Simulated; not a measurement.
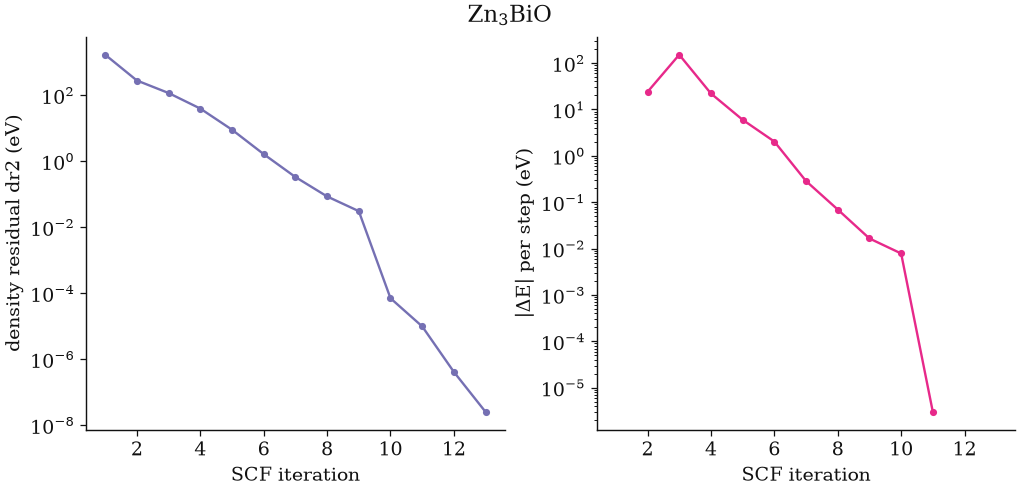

The plot shows the SCF iterations of a calculation: density residual dr2, step-to-step change of the Harris–Foulkes energy. Energy differences below 3 × 10⁻⁶ eV aren't drawn. The starting density is a sum of atomic densities corrected by a trained network.

Zn3BiO (5 atoms in the cell, total charge −6), run with an electronic-structure code.

```
crystal:
  lattice:
    - [2.3607610432, -5.3828424234, 0.0]
    - [2.3607610432, 5.3828424234, 0.0]
    - [0.0, 0.0, 4.6938113579]
  atoms:
    - { symbol: Zn, position: [0.0, 0.0, 0.5] }
    - { symbol: Zn, position: [0.0, 0.5, 0.0] }
    - { symbol: Zn, position: [0.5, 0.0, 0.0] }
    - { symbol: Bi, position: [0.5, 0.5, 0.0] }
    - { symbol: O, position: [0.5, 0.5, 0.5] }
basis:
  ecutwfc: 420
kpoints:
  mp_grid: { grid: [10, 10, 8] }
hamiltonian:
  xc: pbe
scf:
  occupations: { method: gaussian, width: 0.1 }
  max_iter: 50
output:
  forces: true
  eigenvalues: true
  stress: true
total_charge: -6
```

Run as:
```bash
dft run input.yaml --threads 1 --pin off --max-ram 2560MiB --backend cpu --events-out ev --progress --plain --runs-dir out
```

**Was self-consistency reached?**

Converged, in 13 iterations. The residual falls at every step.

**Read the residual at the first and at the last step drawn.**

It starts near 2 × 10³ and ends near 2 × 10⁻⁸ eV.

**Is anything amiss with this input?**

The input holds a fault (a charge that the system can't hold). The SCF closed all the same, which doesn't make the results meaningful for the real system.

Cost: the run behind this (5 atoms in its input) took 2.2 min (wall time) on one thread of Intel Xeon at 2.5 GHz (Skylake/Cascade Lake), with a peak memory of 0.74 GiB. The host was shared, and the program was a development build.
